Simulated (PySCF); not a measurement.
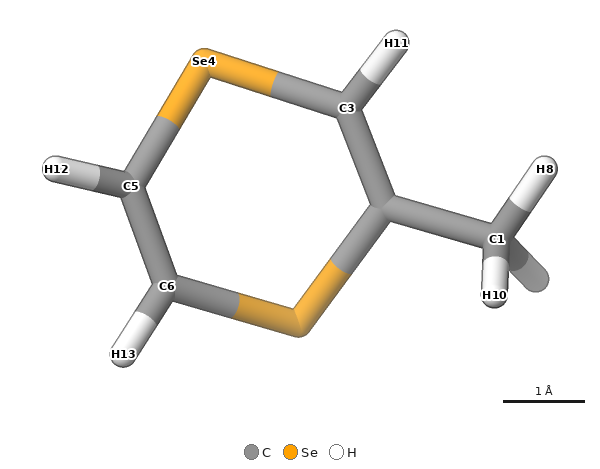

*The structure as given in the input (stick view, seen on its broad side; atoms are numbered from 1 in the order of the input).*

# Run report: C5H6Se2, NMR shielding calculation

The run: NMR shielding calculation of C5H6Se2, SMILES CC1=C[Se]C=C[Se]1. Method and program: GIAO KT2/6-311G** NMR shielding, non-relativistic, gas phase (PySCF 2.14.0).

The geometry comes from this level: GFN2-xTB. It belongs to a series of runs on one base structure; here: KT2/6-311G**; conv 1e-08. Figures and captions count atoms from 1; the log counts them from 0 in places.

The input
```
{"job": {"kind": "nmr", "xc": "KT2", "basis": "6-311G**", "pop": false, "scf": {"conv": 1e-08}}, "charge": 0, "multiplicity": 1}
C     -2.211115     0.116325    -0.124364
C     -0.749966    -0.093084    -0.366702
C     -0.146809    -1.270774    -0.289218
Se     1.715384    -1.605215    -0.520099
C      2.371317    -0.032139     0.320633
C      1.792817     1.157241     0.249276
Se     0.214138     1.541231    -0.738667
H     -2.723033    -0.834325     0.004276
H     -2.654513     0.648686    -0.966251
H     -2.356903     0.724657     0.768656
H     -0.699340    -2.169212    -0.047041
H      3.260098    -0.198950     0.913758
H      2.183537     2.016046     0.778014
```

The first line tells a small driver script what to run in PySCF; the rest is the geometry in Å.

Machine: 1 CPU thread, shared host.

Command:
```bash
OMP_NUM_THREADS=1 python <driver script> task.json out
```

Log
```
final grid: 114424 points
cycle   1  E = -5019.3737399268  dE = -4.365e+00  |g| = 2.348e+00  |ddm| = 3.452e+00
cycle   2  E = -5019.2342168992  dE =  1.395e-01  |g| = 1.058e+00  |ddm| = 1.180e+00
cycle   3  E = -5019.0727602255  dE =  1.615e-01  |g| = 1.241e+00  |ddm| = 1.976e+00
cycle   4  E = -5019.4505386022  dE = -3.778e-01  |g| = 1.729e-01  |ddm| = 1.389e+00
cycle   5  E = -5019.4584909469  dE = -7.952e-03  |g| = 5.474e-02  |ddm| = 2.166e-01
cycle   6  E = -5019.4588048527  dE = -3.139e-04  |g| = 3.824e-02  |ddm| = 7.087e-02
cycle   7  E = -5019.4591695335  dE = -3.647e-04  |g| = 1.529e-02  |ddm| = 4.793e-02
cycle   8  E = -5019.4592379052  dE = -6.837e-05  |g| = 2.317e-03  |ddm| = 1.667e-02
cycle   9  E = -5019.4592392347  dE = -1.330e-06  |g| = 9.768e-04  |ddm| = 3.624e-03
cycle  10  E = -5019.4592395061  dE = -2.714e-07  |g| = 2.863e-04  |ddm| = 1.216e-03
cycle  11  E = -5019.4592395284  dE = -2.234e-08  |g| = 6.123e-05  |ddm| = 4.264e-04
cycle  12  E = -5019.4592395289  dE = -4.748e-10  |g| = 3.330e-05  |ddm| = 7.237e-05
converged SCF energy = -5019.4592395289

GIAO shielding tensors (ppm)
atom      isotropic    diamagn.    paramagn.     s11        s22        s33       span
  0 C      164.525     248.003     -83.479    144.097    154.069    195.408     51.311
  1 C       55.573     260.994    -205.421    -28.239     49.950    145.008    173.247
  2 C       78.272     258.482    -180.210      1.137     89.236    144.442    143.304
  3 Se    1391.363    3004.687   -1613.323    798.687   1600.046   1775.357    976.670
  4 C       69.827     256.739    -186.911    -18.876     70.470    157.888    176.764
  5 C       70.151     257.147    -186.996    -19.195     76.397    153.252    172.447
  6 Se    1366.302    3006.020   -1639.718    704.801   1618.691   1775.413   1070.612
  7 H       29.569      29.540       0.029     24.607     28.415     35.686     11.079
  8 H       29.732      28.969       0.763     25.201     28.366     35.629     10.428
  9 H       29.755      29.303       0.451     25.170     28.190     35.904     10.734
 10 H       25.772      31.560      -5.788     20.070     27.094     30.152     10.082
 11 H       25.230      28.740      -3.510     20.173     25.887     29.631      9.457
 12 H       25.265      29.389      -4.124     20.026     26.012     29.756      9.730
```

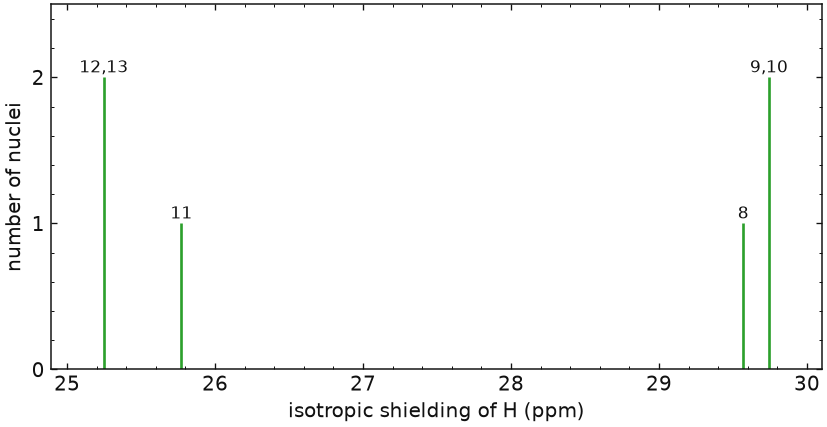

*Isotropic shieldings of the hydrogen nuclei in this fixed geometry, labelled by atom number; shielding grows to the right, so chemical shift grows to the left.*

The least shielded is H12 (25.2 ppm), the most shielded H10 (29.8 ppm).

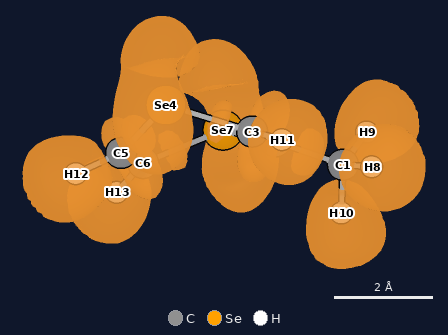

*Isosurface of the ELF at 0.8 (orange), seen from the side. Core shells and regions of very low density are left out.*

Along the contacts the grid gives the following. C–C (1.32 Å): the ELF peaks at about 0.90 between the atoms (a multiple bond by its length, whose ELF region spreads away from the axis). C–Se (1.90 Å): the ELF peaks at about 0.90 between the atoms (a covalent bond).

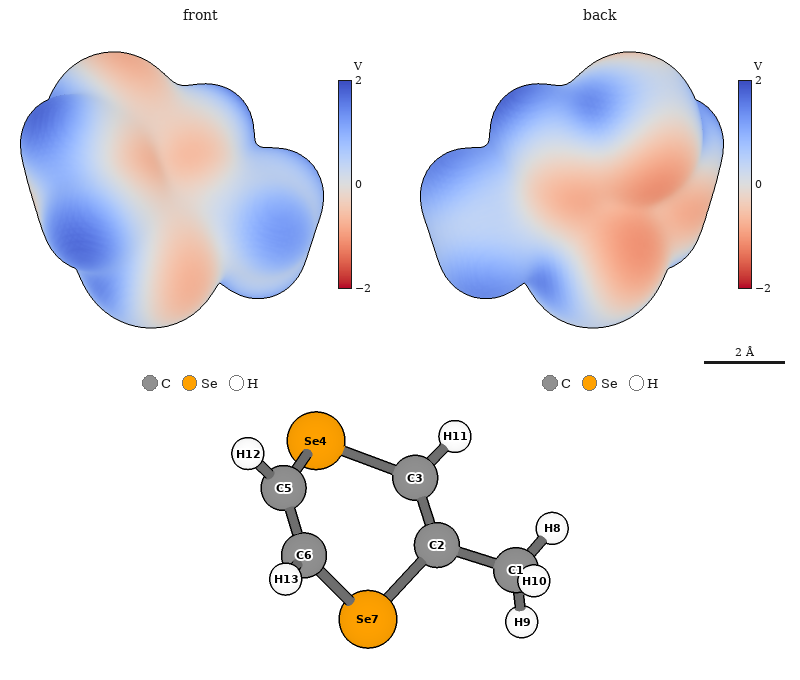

*The electrostatic potential painted on the density surface at 0.004 e/bohr³, seen at a tilt and from behind; red is negative and blue positive. The bare structure is drawn below in the same view.*

Its dipole moment is 1.33 D.

Summary

- outcome: converged
- total energy: −5019.459240 hartree
- HOMO: −4.76 eV
- LUMO: −1.50 eV
- dipole moment: 1.33 D
- isotropic shielding, C: 55.6 to 164.5 ppm
- isotropic shielding, Se: 1366.3 to 1391.4 ppm
- isotropic shielding, H: 25.2 to 29.8 ppm
- wall time: 51 s
- peak memory: 0.75 GiB

Remarks

Settings chosen away from the usual ones: KT2/6-311G**; conv 1e-08. Spin–orbit coupling is left out, which matters for the heavy atoms.

Hardware used: one thread of AMD EPYC 7B13. The machine was shared with other jobs.
